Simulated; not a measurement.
# MgO: does the functional matter for S of electrons?

MgO, cubic, space group Fm3̄m (No. 225), a = 4.208 Å. The same cell, computed in the unnamed code with r²SCAN and PBEsol; rigid bands, constant relaxation time.

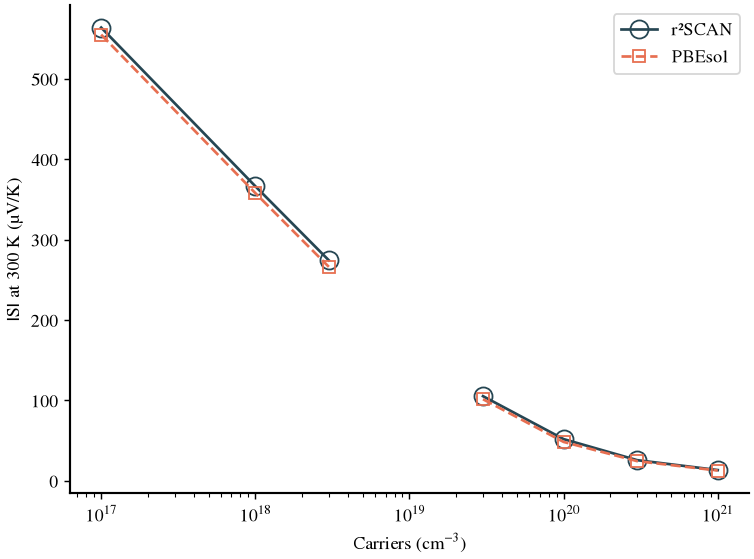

| functional | gap (eV) | |S| at 10²⁰ cm⁻³ (µV/K) |
| --- | --- | --- |
| r²SCAN | 5.68 | 52 |
| PBEsol | 4.67 | 48 |

At 10²⁰ cm⁻³ the functionals agree on |S| of electrons to within 4 µV/K. Points that the mesh of k-points doesn't resolve are missing. A crystal with so wide a gap can hardly be doped like this; the curves show what its bands alone would give.

Wall times in the study that this comes from, which may hold more runs than are used here (unnamed code, MgO, 2 atoms, k-mesh 8×8×8, cutoff 600 eV), all on 4 threads of Intel Xeon at 2.50GHz (Skylake/Cascade Lake), shared host:

| run | level | dense mesh | runs | wall time |
| --- | --- | --- | --- | --- |
| SCF | r2SCAN | – | 1 | 3.3 s |
| cell relaxation | r2SCAN | – | 2 | 4.5 to 8.3 s each |
| SCF, dense-mesh levels and bands, from a saved state | r2SCAN | 18×18×18 | 1 | 4.4 s |
| SCF and states at listed k-points, from a saved state | r2SCAN | – | 1 | 2.8 s |
| SCF | PBEsol | – | 1 | 1.1 s |
| SCF, dense-mesh levels and bands, from a saved state | PBEsol | 18×18×18 | 1 | 2.9 s |
| SCF and states at listed k-points, from a saved state | PBEsol | – | 1 | 1.7 s |

Each time is that of one step. Some steps read the files of earlier runs, which need not all be listed here.
